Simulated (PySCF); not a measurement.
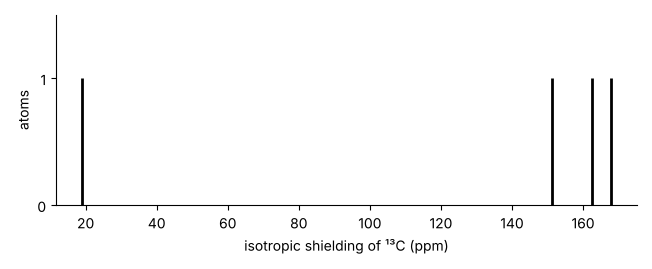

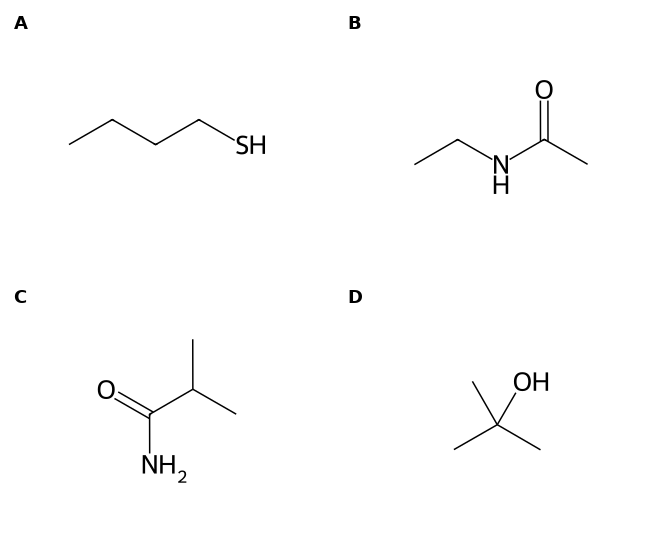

The sticks are computed shieldings of one of the molecules, for one fixed geometry (GFN2-xTB) with near-equal lines merged to their mean. Low shielding means a high chemical shift. Method: GIAO PBE0/pcSseg-1 NMR shielding, non-relativistic, gas phase (PySCF 2.14.0).

Match the spectrum to a structure.

Answer. B, `CCNC(C)=O`. Its 4 C atoms give lines at 19.0, 151.3, 162.6, 167.8 ppm.

Timing: 4 timed runs behind this (PBE0/pcSseg-1 NMR shielding; inputs of 15 atoms) took 11 to 16 s of wall time each, on one thread of Intel Xeon at 2.3 GHz (where recorded). Some hosts were shared, so the times are rough.
